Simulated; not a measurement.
# Ligand exchange: SiH(CH3)2Br + CHBr2I → SiH(CH3)2I + CHBr3

Species: SiH(CH3)2Br, singlet; CHBr2I (dibromoiodomethane) `BrC(Br)I`, singlet; SiH(CH3)2I, singlet; CHBr3 (bromoform) `BrC(Br)Br`, singlet. The partners trade Br for I: Si–Br and C–I bonds give way to Si–I and C–Br.

Shapes, held fixed at every level: PBE0-D4/def2-TZVP. Programs: an electronic-structure code. The zero-point and thermal change to 298 K, harmonic and unscaled (PBE0-D4/def2-TZVP), is +0.3 kJ/mol.

```json
{"level": "PBE-D4/def2-TZVPP", "kind": "GGA", "ΔH(298 K) (kJ/mol)": "+15.5", "less CCSD(T)/def2-TZVPP": "-3.8"}
{"level": "BHLYP-D4/def2-TZVPP", "kind": "global hybrid", "ΔH(298 K) (kJ/mol)": "+19.5", "less CCSD(T)/def2-TZVPP": "+0.2"}
{"level": "wB97X-V/def2-TZVPP", "kind": "range-separated hybrid", "ΔH(298 K) (kJ/mol)": "+17.3", "less CCSD(T)/def2-TZVPP": "-2.0"}
{"level": "B2PLYP/def2-TZVPP", "kind": "double hybrid", "ΔH(298 K) (kJ/mol)": "+19.5", "less CCSD(T)/def2-TZVPP": "+0.2"}
{"level": "MP2/def2-SVP", "kind": "perturbation theory", "ΔH(298 K) (kJ/mol)": "+17.8", "less CCSD(T)/def2-TZVPP": "-1.5"}
{"level": "MP2/def2-TZVPP", "kind": "perturbation theory", "ΔH(298 K) (kJ/mol)": "+19.3", "less CCSD(T)/def2-TZVPP": "0.0"}
{"level": "CCSD(T)/def2-TZVPP", "kind": "coupled cluster or CI", "ΔH(298 K) (kJ/mol)": "+19.3", "less CCSD(T)/def2-TZVPP": "0.0"}
```

The highest level, CCSD(T)/def2-TZVPP, gives ΔH(298 K) = +19.3 kJ/mol; the levels span +15.5 to +19.5. The column of differences is taken from that level and isn't an error. No measured value is set beside it here. For atoms past krypton def2 sets carry core potentials with scalar relativity. Relativity is left out for Br. Outer-core shells of Br, I are correlated, in sets that cover them unevenly.

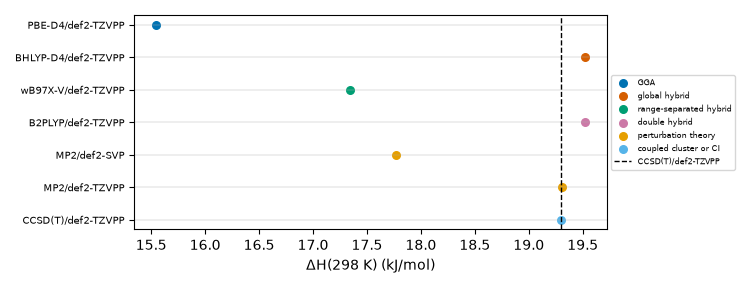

The values of the table, level by level.

Timing: 28 timed runs behind this (inputs of 5 to 11 atoms) took 1.9 s to 3.8 min of wall time each (median 6.3 s), on 4 threads of various Arm Neoverse and Intel Xeon processors. For example: PBE-D4/def2-TZVPP single point (4 runs), 1.9 to 2.8 s each; CCSD(T)/def2-SVP single point (4 runs), 3.6 to 11 s each; wB97X-V/def2-TZVPP single point (4 runs), 6 to 9 s each; CCSD(T)/def2-TZVPP single point (4 runs), 37 s to 3.8 min each. Each time covers all that its run computed. The hosts were shared with other jobs. The program was a development build.
